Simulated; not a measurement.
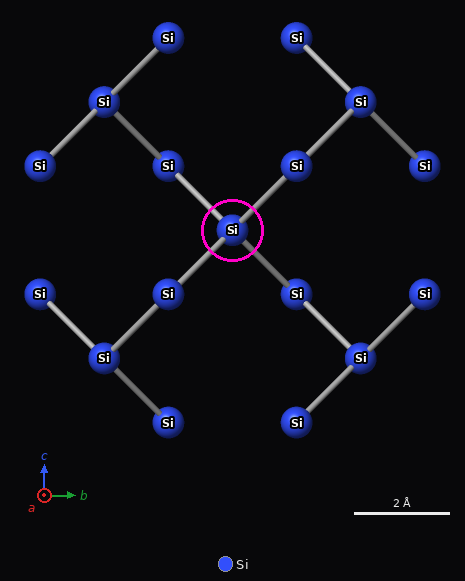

Perfect Si. Style: ball-and-stick. Shown: the atoms within 4.6 Å of one point, in a slice 3.4 Å thick across the line of sight, along the a axis.

These are results of DFT, PBEsol, PAW, plane waves, not measurements. Set-up: plane-wave cutoff 420 eV; k-point mesh 1 × 1 × 1; mesh shifted by (0.25, 0.25, 0.25); no spin polarisation. Fermi-Dirac smearing of 0.01 eV. A uniform background neutralises the charged cell. The axes drawn are those of the host's conventional cell.

A silicon atom is replaced by gallium at the ringed place, in charge state −1. The supercell has 64 sites, and the atoms are relaxed at the host's cell.

### Predict the relaxed surroundings of the defect.

In the host the Si atom has 4 Si at 2.35 Å; the Ga atom ends with 4 Si at 2.37 Å. Of the host's atoms, a silicon atom moves furthest from its site, by 0.02 Å.

The relaxed defect, seen from the same direction:

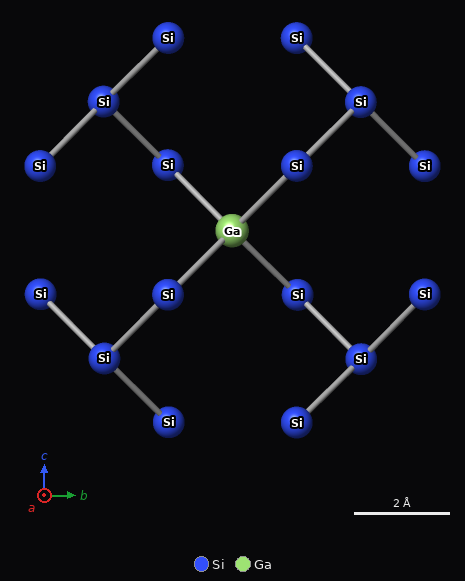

Limits of the set-up: the cell is charged, on a uniform background, and energies carry no finite-size correction.

Timing: the run behind this (64 atoms in its input, 3 SCF iterations) took 4.5 s of wall time on one NVIDIA GB300 GPU, with 8 threads of Arm Neoverse V2. The command was `dft run in.yaml --threads 8 --pin off --max-ram 76000MiB --runs-dir r --events-out ev --progress --plain --backend cuda --devices 0,`. The machine was shared with other jobs. The program was a development build.
